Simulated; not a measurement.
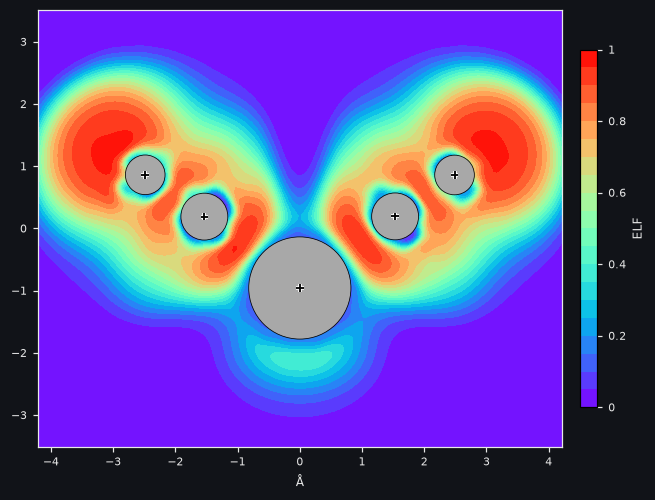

The electron localisation function on a plane through atoms (crosses mark nuclei in the plane; grey discs cover the cores).

Computed with an electronic-structure code, RKS PBE0-D4/def2-TZVP.

Candidates:
A. CoF₃H₆O₃
B. C₂H₂GeN₂
C. C₆H₁₄N₂Ni

**Which candidate gave the map?**

Candidate B: C₂H₂GeN₂ on the plane of atoms C2, Ge1 and C4, which holds Ge, C and N. C–N (1.16 Å): the ELF peaks at about 0.90 between the atoms (a short, multiple covalent bond). C–Ge (1.92 Å): the ELF peaks at about 0.95 in the valence shell of C, 0.7 Å from its nucleus, and is about 0.65 at the midpoint.

Cost: 3 timed runs behind this (PBE0-D4/def2-TZVP single point) took 3.9 to 11 s of wall time each, on 2 to 4 threads of various Arm Neoverse and Intel Xeon processors. Shared hosts; development build.
